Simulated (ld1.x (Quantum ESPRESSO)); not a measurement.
**Pseudopotential generation for nickel: PAW, PBEsol**

Task: generate the file, and judge it by its errors in other configurations, its logarithmic derivatives, its ghosts and its cutoff.

The numbers are computed with ld1.x (Quantum ESPRESSO) 7.5 (PBEsol, scalar-relativistic, spin-unpolarised reference atom).

**1. Starting point**

Typed settings, in words:

| Item | Value |
| --- | --- |
| element | nickel (Ni, Z = 28) |
| type | PAW |
| frozen core | [Ne] |
| valence charge | 18 |
| reference configuration | 3s2 3p6 3d8 4s2 4p0 |
| partial waves | 3s (bound): rcut 1.00, rcutus 1.15 bohr; 4s (bound): rcut 1.00, rcutus 1.15 bohr; 3p (bound): rcut 1.10, rcutus 1.40 bohr; 4p (bound, empty): rcut 1.10, rcutus 1.40 bohr; 3d (bound): rcut 1.40, rcutus 1.60 bohr; 3d channel at 4.3 Ry: rcut 1.40, rcutus 1.60 bohr |
| local potential | all-electron potential smoothed inside 1.30 bohr (lloc = -1) |
| core correction | a·sin(br)/r model core, default radius (core density twice the valence density) |
| augmentation charge | PSQ, inside the norm-conserving radii |

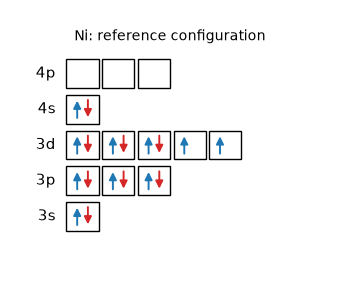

The outer shells as boxes. The arrows follow Hund's rule for the drawing; the calculation itself is spin-unpolarised.

The nodes and maxima of the atom's own shells, from an earlier all-electron run, set the scale for the radii.

All-electron outer shells of the reference configuration (PBEsol, scalar-relativistic, ld1.x):

```json
{"shell": "2s", "level (eV)": "-980.86", "outermost node (bohr)": "0.07", "outermost maximum (bohr)": "0.21"}
{"shell": "2p", "level (eV)": "-844.17", "outermost node (bohr)": "–", "outermost maximum (bohr)": "0.16"}
{"shell": "3s", "level (eV)": "-110.78", "outermost node (bohr)": "0.30", "outermost maximum (bohr)": "0.64"}
{"shell": "3p", "level (eV)": "-71.25", "outermost node (bohr)": "0.27", "outermost maximum (bohr)": "0.65"}
{"shell": "3d", "level (eV)": "-8.90", "outermost node (bohr)": "–", "outermost maximum (bohr)": "0.63"}
{"shell": "4s", "level (eV)": "-5.66", "outermost node (bohr)": "0.92", "outermost maximum (bohr)": "2.24"}
{"shell": "4p", "level (eV)": "-1.19", "outermost node (bohr)": "1.00", "outermost maximum (bohr)": "3.14"}
```

**2. Generating the potential**

Input file Ni.in:

```
 &input
   title='Ni', zed=28., rel=1, dft='PBESOL', iswitch=3,
   config='[Ar] 3d8 4s2 4p0',
   nld=3, rlderiv=1.75, eminld=-10.0, emaxld=5.0, deld=0.04
 /
 &inputp
   pseudotype=3, lpaw=.true., tm=.true., lloc=-1, rcloc=1.30,
   nlcc=.true.,
   which_augfun='PSQ', rmatch_augfun_nc=.true.,
   file_pseudopw='Ni.UPF', file_wfcaegen='ae.wfc', file_wfcncgen='nc.wfc', file_beta='beta', file_chi='chi', file_wfcusgen='us.wfc'
 /
6
3S  1  0   2.00   0.00  1.00  1.15  0.0
4S  2  0   2.00   0.00  1.00  1.15  0.0
3P  2  1   6.00   0.00  1.10  1.40  0.0
4P  3  1   0.00   0.00  1.10  1.40  0.0
3D  3  2   8.00   0.00  1.40  1.60  0.0
3D  3  2   0.00   4.30  1.40  1.60  0.0
 &test
   configts(1)='3s2 3p6 3d8 4s2 4p0'
 /
```

Run with:

```
$ ld1.x < Ni.in > Ni.out
```

Output in Ni.out (without the banner and most projector matrices):

```text
     Program LD1 v.7.5
     --------------------------- All-electron run ----------------------------

     Ni
     scalar relativistic calculation

     atomic number is 28.00
     dft =PBESOL   lsd =0 sic =0 latt =0  beta=0.20 tr2=1.0E-14
     Exchange-correlation= PBESOL
                           (   1   4  10   8   0   0   0)
     mesh =1195 r(mesh) =  98.77016 a.u. xmin = -7.00 dx = 0.01250
     1 Ry =  13.60569312 eV, c = 137.03599908

     n l     nl                  e(Ry)          e(Ha)          e(eV)
     1 0     1S 1( 2.00)      -603.0081      -301.5041     -8204.3437
     2 0     2S 1( 2.00)       -72.0919       -36.0459      -980.8602
     2 1     2P 1( 6.00)       -62.0452       -31.0226      -844.1684
     3 0     3S 1( 2.00)        -8.1420        -4.0710      -110.7772
     3 1     3P 1( 6.00)        -5.2371        -2.6186       -71.2545
     3 2     3D 1( 8.00)        -0.6542        -0.3271        -8.9004
     4 0     4S 1( 2.00)        -0.4162        -0.2081        -5.6621
     4 1     4P 1( 0.00)        -0.0876        -0.0438        -1.1922

     final scf error:  5.1E-15 reached in  39 iterations

     Etot =   -3038.473244 Ry,   -1519.236622 Ha,  -41340.534517 eV

     Ekin =    3080.334450 Ry,    1540.167225 Ha,   41910.085242 eV
     Encl =   -7295.645835 Ry,   -3647.822917 Ha,  -99262.318363 eV
     Eh   =    1300.641018 Ry,     650.320509 Ha,   17696.122551 eV
     Exc  =    -123.802877 Ry,     -61.901438 Ha,   -1684.423945 eV

     normalization and overlap integrals

     s(1S/1S) =  1.000000  <r> =   0.0541  <r2> =    0.0039  r(max) =   0.0353
     s(2S/2S) =  1.000000  <r> =   0.2451  <r2> =    0.0709  r(max) =   0.2055
     s(2P/2P) =  1.000000  <r> =   0.2154  <r2> =    0.0570  r(max) =   0.1641
     s(3S/3S) =  1.000000  <r> =   0.7406  <r2> =    0.6339  r(max) =   0.6410
     s(3P/3P) =  1.000000  <r> =   0.7790  <r2> =    0.7171  r(max) =   0.6491
     s(3D/3D) =  1.000000  <r> =   1.0113  <r2> =    1.3894  r(max) =   0.6252
     s(4S/4S) =  1.000000  <r> =   2.7945  <r2> =    9.1358  r(max) =   2.2374
     s(4P/4P) =  1.000000  <r> =   4.3319  <r2> =   22.9842  r(max) =   3.1355

     ------------------------ End of All-electron run ------------------------

     --------------------- Generating PAW atomic setup --------------------

      Generating local potential from pseudized AE potential:
      Matching radius rcloc =   1.3000

      Local pseudo, rcloc= 1.307 Estimated cut-off energy=    14.58 Ry

      Computing core charge for nlcc:

       r > 0.35 : true rho core
       r < 0.35 : rho core = a sin(br)/r    a=  64.77  b=   7.53

      Integrated core pseudo-charge :   4.09
      Wfc-us  3S rcutus= 1.153  Estimated cut-off energy=    40.06 Ry
      Wfc-us  4S rcutus= 1.153  Estimated cut-off energy=    80.29 Ry
      Wfc-us  3P rcutus= 1.409  Estimated cut-off energy=    43.03 Ry
      Wfc-us  4P rcutus= 1.409  Estimated cut-off energy=    81.37 Ry
      Wfc-us  3D rcutus= 1.596  Estimated cut-off energy=    45.91 Ry
      Wfc-us  3D rcutus= 1.596  Estimated cut-off energy=    41.59 Ry

     Required augmentation: PSQ   radius:    1.600000

     Q pseudized with Bessel functions
     Expected ecutrho=     366.8960 due to l1=  0   l2=  2

     Estimated PAW energy = -426.014900 Ryd

     The PAW screened D coefficients
     3.17596     1.52354     0.00000     0.00000     0.00000     0.00000
     1.52354     0.40200     0.00000     0.00000     0.00000     0.00000
     0.00000     0.00000    -4.01653    -0.16356     0.00000     0.00000
     0.00000     0.00000    -0.16356    -0.39693     0.00000     0.00000
     0.00000     0.00000     0.00000     0.00000    -1.46950     0.19024
     0.00000     0.00000     0.00000     0.00000     0.19024     0.81781

     The PAW descreened D coefficients (US)
    -2.47133    -1.54963     0.00000     0.00000     0.00000     0.00000
    -1.54963    -0.73421     0.00000     0.00000     0.00000     0.00000
     0.00000     0.00000     1.84441    -0.75151     0.00000     0.00000
     0.00000     0.00000    -0.75151    -1.44555     0.00000     0.00000
     0.00000     0.00000     0.00000     0.00000     5.20981     3.95324
     0.00000     0.00000     0.00000     0.00000     3.95324     2.88816

     ------------------- End of pseudopotential generation -------------------

     [... the all-electron block is printed once more ...]


     Computing logarithmic derivative in   1.75341
     Computing logarithmic derivative in   1.75341
     Computing the partial wave expansion
     R is outside the sphere for l=    0 j= 0.00
     R is outside the sphere for l=    0 j= 0.00
     R is outside the sphere for l=    1 j= 0.00
     R is outside the sphere for l=    1 j= 0.00
     R is outside the sphere for l=    2 j= 0.00
     R is outside the sphere for l=    2 j= 0.00

     ---------------------- Testing the pseudopotential ----------------------

     Ni
     scalar relativistic calculation

     atomic number is 28.00   valence charge is 18.00
     dft = SLA  PW   PSX  PSC   lsd =0 sic =0 latt =0  beta=0.20 tr2=1.0E-14
     mesh =1195 r(mesh) =  98.77016 xmin = -7.00 dx = 0.01250

     n l     nl             e AE (Ry)        e PS (Ry)    De AE-PS (Ry)
     1 0     3S   1( 2.00)       -8.14198       -8.14195       -0.00003
     2 1     3P   1( 6.00)       -5.23711       -5.23708       -0.00002
     3 2     3D   1( 8.00)       -0.65417       -0.65415       -0.00002
     2 0     4S   1( 2.00)       -0.41616       -0.41615       -0.00000
     3 1     4P   1( 0.00)       -0.08762       -0.08762       -0.00001

     eps = 5.6E-15  iter = 10

     Etot =   -3038.473244 Ry,   -1519.236622 Ha,  -41340.534517 eV
     Etotps =  -426.014877 Ry,    -213.007439 Ha,   -5796.227686 eV

     Ekin =     380.540207 Ry,     190.270104 Ha,    5177.513279 eV
     Encl =    -979.113726 Ry,    -489.556863 Ha,  -13321.520890 eV
     Ehrt =     296.361978 Ry,     148.180989 Ha,    4032.210126 eV
     Ecxc =    -123.803336 Ry,     -61.901668 Ha,   -1684.430202 eV
     (Ecc =     -15.913477 Ry,      -7.956738 Ha,    -216.513882 eV)

     ---------------------- End of pseudopotential test ----------------------
```

It took 1.8 s on 1 thread of Neoverse-V2, shared host. This counts the later configuration tests of the new file too.

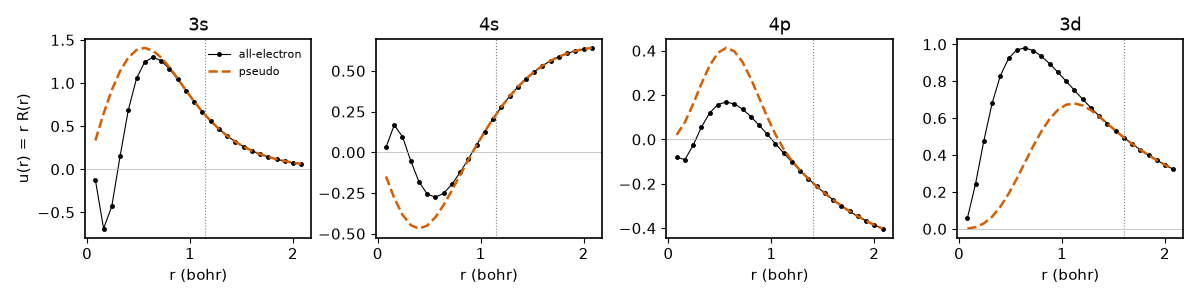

All-electron and pseudo partial waves (3s, 4s, 4p, 3d), with the matching radii dotted. The curves join 26 sampled radii, too few to resolve the innermost nodes.

**3. Testing the new file in other configurations**

Input file Ni.test.in:

```
 &input
   title='Ni', zed=28., rel=1, dft='PBESOL', iswitch=2,
   config='[Ar] 3d8 4s2 4p0'
 /
 &test
   file_pseudo='Ni.UPF', nconf=8,
   configts(1)='3s2 3p6 3d8 4s2 4p0',
   configts(2)='3s2 3p6 3d8 4s1 4p0',
   configts(3)='3s2 3p6 3d8 4s0 4p0',
   configts(4)='3s2 3p6 3d7 4s0 4p0',
   configts(5)='3s2 3p6 3d9 4s0 4p0',
   configts(6)='3s2 3p6 3d7 4s2 4p1',
   configts(7)='3s2 3p6 3d8 4s0 4p1',
   configts(8)='3s2 3p6 3d9 4s1 4p0'
 /
```

Run with:

```
$ ld1.x < Ni.test.in > Ni.test.out
```

Ni.test.out, the pseudopotential blocks:

```text
     ---------------------- Testing the pseudopotential ----------------------

     Ni
     scalar relativistic calculation

     atomic number is 28.00   valence charge is 18.00
     dft =SLA  PW   PSX  PSC   lsd =0 sic =0 latt =0  beta=0.20 tr2=1.0E-14
     mesh =1195 r(mesh) =  98.77016 xmin = -7.00 dx = 0.01250

     n l     nl             e AE (Ry)        e PS (Ry)    De AE-PS (Ry)
     1 0     3S   1( 2.00)       -8.14198       -8.14195       -0.00003
     2 1     3P   1( 6.00)       -5.23711       -5.23708       -0.00002
     3 2     3D   1( 8.00)       -0.65417       -0.65415       -0.00002
     2 0     4S   1( 2.00)       -0.41616       -0.41615       -0.00000
     3 1     4P   1( 0.00)       -0.08762       -0.08762       -0.00001

     eps = 3.5E-15  iter = 10

     Etot =   -3038.473244 Ry,   -1519.236622 Ha,  -41340.534517 eV
     Etotps =  -426.014877 Ry,    -213.007439 Ha,   -5796.227687 eV

     Ekin =     380.540204 Ry,     190.270102 Ha,    5177.513241 eV
     Encl =    -979.113723 Ry,    -489.556862 Ha,  -13321.520852 eV
     Ehrt =     296.361978 Ry,     148.180989 Ha,    4032.210126 eV
     Ecxc =    -123.803336 Ry,     -61.901668 Ha,   -1684.430201 eV
     (Ecc =     -15.913477 Ry,      -7.956738 Ha,    -216.513882 eV)

     ---------------------- End of pseudopotential test ----------------------

     ---------------------- Testing the pseudopotential ----------------------

     Ni
     [...]
     n l     nl             e AE (Ry)        e PS (Ry)    De AE-PS (Ry)
     1 0     3S   1( 2.00)       -8.81180       -8.81155       -0.00025
     2 1     3P   1( 6.00)       -5.90798       -5.90777       -0.00021
     3 2     3D   1( 8.00)       -1.31961       -1.31948       -0.00014
     2 0     4S   1( 1.00)       -0.96845       -0.96853        0.00008
     3 1     4P   1( 0.00)       -0.55314       -0.55315        0.00002

     eps = 4.3E-15  iter = 19

     Etot =   -3037.787020 Ry,   -1518.893510 Ha,  -41331.197968 eV
     Etotps =  -425.328545 Ry,    -212.664272 Ha,   -5786.889659 eV
     dEtot_ae =       0.686224 Ry
     dEtot_ps =       0.686332 Ry,   Delta E=      -0.000109 Ry

     [...]
     ---------------------- End of pseudopotential test ----------------------

     ---------------------- Testing the pseudopotential ----------------------

     Ni
     [...]
     n l     nl             e AE (Ry)        e PS (Ry)    De AE-PS (Ry)
     1 0     3S   1( 2.00)       -9.58546       -9.58480       -0.00066
     2 1     3P   1( 6.00)       -6.68239       -6.68184       -0.00055
     3 2     3D   1( 8.00)       -2.08291       -2.08253       -0.00038
     2 0     4S   1( 0.00)       -1.57641       -1.57673        0.00032
     3 1     4P   1( 0.00)       -1.08772       -1.08792        0.00019

     eps = 7.2E-15  iter = 13

     Etot =   -3036.518386 Ry,   -1518.259193 Ha,  -41313.937317 eV
     Etotps =  -424.059584 Ry,    -212.029792 Ha,   -5769.624564 eV
     dEtot_ae =       1.954858 Ry
     dEtot_ps =       1.955293 Ry,   Delta E=      -0.000435 Ry

     [...]
     ---------------------- End of pseudopotential test ----------------------

     ---------------------- Testing the pseudopotential ----------------------

     Ni
     [...]
     n l     nl             e AE (Ry)        e PS (Ry)    De AE-PS (Ry)
     1 0     3S   1( 2.00)      -11.04312      -11.04239       -0.00073
     2 1     3P   1( 6.00)       -8.12347       -8.12285       -0.00063
     3 2     3D   1( 7.00)       -3.45662       -3.45618       -0.00043
     2 0     4S   1( 0.00)       -2.43992       -2.43963       -0.00029
     3 1     4P   1( 0.00)       -1.84973       -1.85187        0.00214

     eps = 7.1E-15  iter = 21

     Etot =   -3033.766837 Ry,   -1516.883419 Ha,  -41276.500594 eV
     Etotps =  -421.308516 Ry,    -210.654258 Ha,   -5732.194379 eV
     dEtot_ae =       4.706407 Ry
     dEtot_ps =       4.706361 Ry,   Delta E=       0.000045 Ry

     [...]
     ---------------------- End of pseudopotential test ----------------------

     ---------------------- Testing the pseudopotential ----------------------

     Ni
     [...]
     n l     nl             e AE (Ry)        e PS (Ry)    De AE-PS (Ry)
     1 0     3S   1( 2.00)       -8.37906       -8.37956        0.00050
     2 1     3P   1( 6.00)       -5.48645       -5.48704        0.00059
     3 2     3D   1( 9.00)       -0.95142       -0.95195        0.00054
     2 0     4S   1( 0.00)       -0.83906       -0.83942        0.00036
     3 1     4P   1( 0.00)       -0.46406       -0.46405       -0.00001

     eps = 7.1E-15  iter = 29

     Etot =   -3038.012846 Ry,   -1519.006423 Ha,  -41334.270486 eV
     Etotps =  -425.554247 Ry,    -212.777124 Ha,   -5789.960493 eV
     dEtot_ae =       0.460398 Ry
     dEtot_ps =       0.460630 Ry,   Delta E=      -0.000233 Ry

     [...]
     ---------------------- End of pseudopotential test ----------------------

     ---------------------- Testing the pseudopotential ----------------------

     Ni
     [...]
     n l     nl             e AE (Ry)        e PS (Ry)    De AE-PS (Ry)
     1 0     3S   1( 2.00)       -8.75066       -8.74992       -0.00074
     2 1     3P   1( 6.00)       -5.83227       -5.83148       -0.00078
     3 2     3D   1( 7.00)       -1.19199       -1.19145       -0.00053
     2 0     4S   1( 2.00)       -0.59447       -0.59407       -0.00040
     3 1     4P   1( 1.00)       -0.19200       -0.19211        0.00011

     eps = 5.0E-15  iter = 16

     Etot =   -3037.695744 Ry,   -1518.847872 Ha,  -41329.956093 eV
     Etotps =  -425.237628 Ry,    -212.618814 Ha,   -5785.652671 eV
     dEtot_ae =       0.777500 Ry
     dEtot_ps =       0.777249 Ry,   Delta E=       0.000250 Ry

     [...]
     ---------------------- End of pseudopotential test ----------------------

     ---------------------- Testing the pseudopotential ----------------------

     Ni
     [...]
     n l     nl             e AE (Ry)        e PS (Ry)    De AE-PS (Ry)
     1 0     3S   1( 2.00)       -8.93360       -8.93256       -0.00104
     2 1     3P   1( 6.00)       -6.02985       -6.02907       -0.00078
     3 2     3D   1( 8.00)       -1.43640       -1.43593       -0.00047
     2 0     4S   1( 0.00)       -1.04082       -1.04110        0.00028
     3 1     4P   1( 1.00)       -0.61650       -0.61636       -0.00014

     eps = 5.4E-16  iter = 18

     Etot =   -3037.367138 Ry,   -1518.683569 Ha,  -41325.485179 eV
     Etotps =  -424.908379 Ry,    -212.454190 Ha,   -5781.173015 eV
     dEtot_ae =       1.106106 Ry
     dEtot_ps =       1.106498 Ry,   Delta E=      -0.000392 Ry

     [...]
     ---------------------- End of pseudopotential test ----------------------

     ---------------------- Testing the pseudopotential ----------------------

     Ni
     [...]
     n l     nl             e AE (Ry)        e PS (Ry)    De AE-PS (Ry)
     1 0     3S   1( 2.00)       -7.77052       -7.77097        0.00045
     2 1     3P   1( 6.00)       -4.87533       -4.87579        0.00047
     3 2     3D   1( 9.00)       -0.34286       -0.34320        0.00034
     2 0     4S   1( 1.00)       -0.33024       -0.33033        0.00009
     3 1     4P   1( 0.00)       -0.05116       -0.05113       -0.00003

     eps = 4.0E-15  iter = 18

     Etot =   -3038.591457 Ry,   -1519.295729 Ha,  -41342.142892 eV
     Etotps =  -426.133137 Ry,    -213.066568 Ha,   -5797.836691 eV
     dEtot_ae =      -0.118213 Ry
     dEtot_ps =      -0.118260 Ry,   Delta E=       0.000046 Ry

     [...]
     ---------------------- End of pseudopotential test ----------------------
```

Excitation and ionisation energies from 3s2 3p6 3d8 4s2 4p0, with the error of the potential.

```csv
valence configuration,charge,ΔE all-electron (eV),error AE − PS (meV)
3s2 3p6 3d8 4s1 4p0,+1,9.337,-1.5
3s2 3p6 3d8 4s0 4p0,+2,26.597,-5.9
3s2 3p6 3d7 4s0 4p0,+3,64.034,+0.6
3s2 3p6 3d9 4s0 4p0,+1,6.264,-3.2
3s2 3p6 3d7 4s2 4p1,0,10.578,+3.4
3s2 3p6 3d8 4s0 4p1,+1,15.049,-5.3
3s2 3p6 3d9 4s1 4p0,0,-1.608,+0.6
```

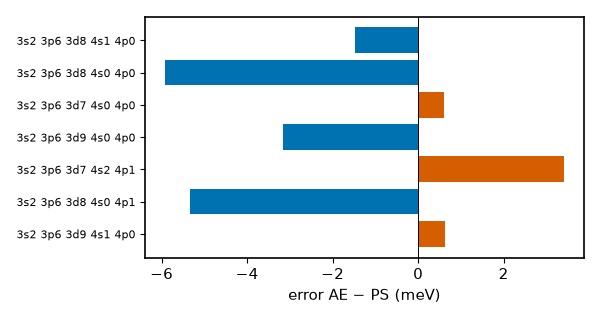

Error of the potential in each test configuration.

**4. Does it scatter like the atom?**

Taken from the files of the generation run. The phase is arctan(r·u′/u) with u = r·R, unwrapped, with energies in Ry. A pole is an energy at which the radial function vanishes at the test radius. The pseudo phase is shifted by a multiple of π to meet the all-electron one at the reference energy. Levels narrower than the energy grid can be missing from the poles. Left out: s, where the overlap operator is not positive , so their phases aren't trusted. The last column is the largest difference on the grid between −1 and +1 Ry.

| channel | radius (bohr) | reference (Ry) | poles AE | poles PS | window around the reference with phases within 0.05 rad (Ry) | largest difference near zero (rad) |
| --- | --- | --- | --- | --- | --- | --- |
| p | 1.75 | -0.09 | -5.04 | -5.04 | the whole range | 0.002 |
| d | 1.75 | -0.65 | -0.10 | -0.10 | the whole range | 0.000 |

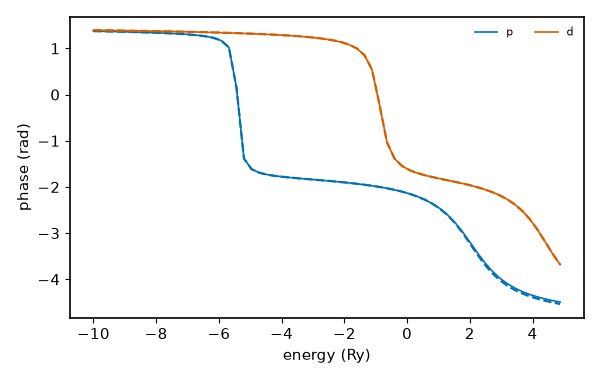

Phases by channel: all-electron solid, pseudo dashed.

**5. Plane-wave convergence, by spherical Bessel functions**

A separate test, outside the generator: the pseudo-atom's Hamiltonian at the reference potential is diagonalised in spherical Bessel functions j_l(qr) that vanish at 20 bohr, with q² up to the cutoff.

No cutoffs are read. The overlap operator is not positive in s (lowest eigenvalue -0.280), so the test is not defined there. The ghost test is not conclusive.

**6. What came out**

| quantity | value |
| --- | --- |
| cutoffs | not determined |
| bound ghosts | not determined |
| largest test error (AE − PS) | -5.9 meV, for 3s2 3p6 3d8 4s0 4p0 |
| largest phase difference near zero energy, channels read | 0.002 rad |
| lowest eigenvalue of the overlap (Bessel basis) | -0.280 (s) |
| density cutoff estimated by the generator | 367 Ry |

In words: The overlap operator is not positive definite in s, so a plane-wave run would break down once the basis is large enough. By total energies transferability is good: the largest error is 5.9 meV on 26.6 eV, for 3s2 3p6 3d8 4s0 4p0. No cutoffs are read. Ghosts could not be judged. Near zero energy the phases of the channels with partial waves that could be evaluated agree within 0.002 rad. All of this concerns the isolated atom, not yet a solid.
